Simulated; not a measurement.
# Mg/MoS₂/Mg, plane by plane

A film of MoS₂ between Mg on both sides, with empty space beyond the electrodes. The atoms were relaxed with PBE with D3(BJ) dispersion.

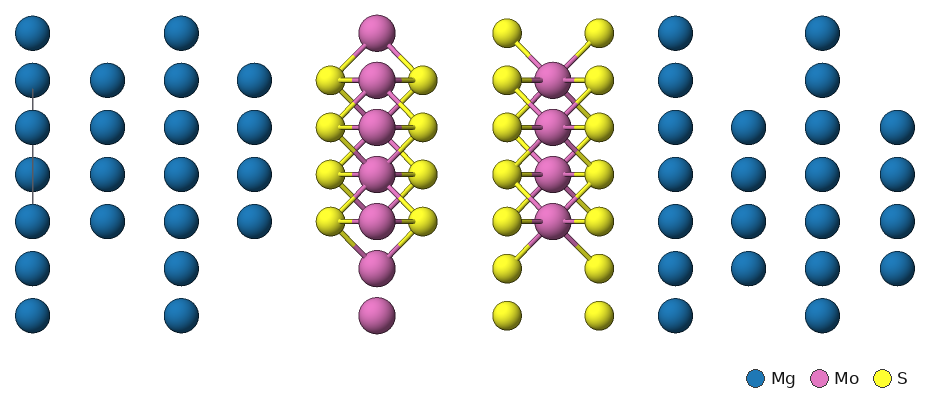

Left to right the picture shows four planes of Mg, six planes that each hold Mo or S, and four planes of Mg. From its first to its last plane the MoS₂ film measures 9.11 Å. On both sides the electrode's nearest plane stands 2.58 Å away. To share one net in the plane, the materials are stretched (+) or compressed (−) along the interface: MoS₂ by +0.6 %.

| plane | atoms | distance to the next (Å) |
| --- | --- | --- |
| 1 | 1 Mg | 2.54 |
| 2 | 1 Mg | 2.50 |
| 3 | 1 Mg | 2.48 |
| 4 | 1 Mg | 2.58 |
| 5 | 1 S | 1.57 |
| 6 | 1 Mo | 1.55 |
| 7 | 1 S | 2.86 |
| 8 | 1 S | 1.55 |
| 9 | 1 Mo | 1.57 |
| 10 | 1 S | 2.58 |
| 11 | 1 Mg | 2.48 |
| 12 | 1 Mg | 2.50 |
| 13 | 1 Mg | 2.54 |
| 14 | 1 Mg |  |

Cost of the run (relaxation of atoms, PBE+D3(BJ), Mg4MoS2, 14 atoms, k-mesh 8×8×1, cutoff 420 eV): 29 s of wall time on 4 threads of Arm Neoverse V1, shared host.
